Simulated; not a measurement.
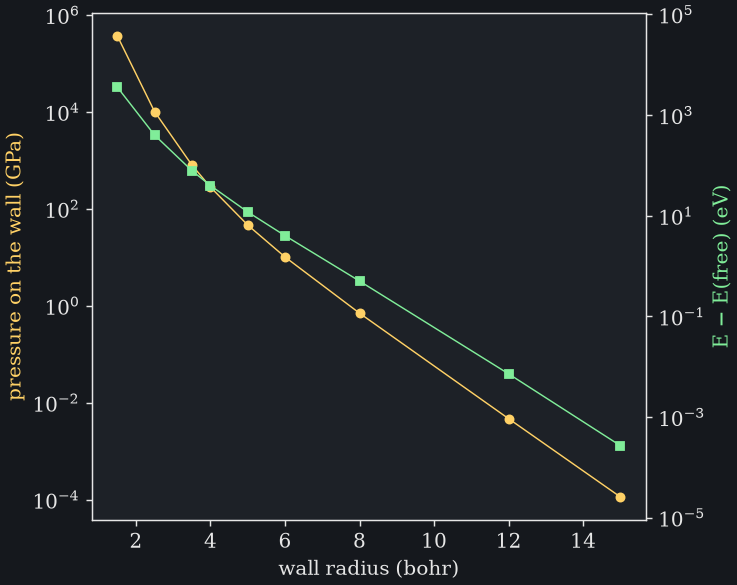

The neutral thorium atom; electrons: [Rn] 6d2 7s2 (high spin). It is put inside a hard spherical wall of varying radius. Method: scalar-relativistic Kohn-Sham, LDA (Slater exchange, Perdew-Wang correlation), spin-polarised, spherical densities, point nucleus; computed with the in-house radial solver. The plot shows the pressure on the wall (left axis) and the energy above the free species (right axis).

How do pressure and energy grow as the wall closes in?

The pressure grows from 0.00011 GPa at 15 bohr through 46 GPa at 5 bohr to 370000 GPa at 1.5 bohr, and the energy above the free species from 0.000269 eV through 11.9 eV to 3597 eV. The pressure is −dE/dV with V = 4πR³/3.

Timing: 11 timed runs behind this took 0.32 to 0.38 s of wall time each (median 0.33 s), on one thread (processor not recorded).
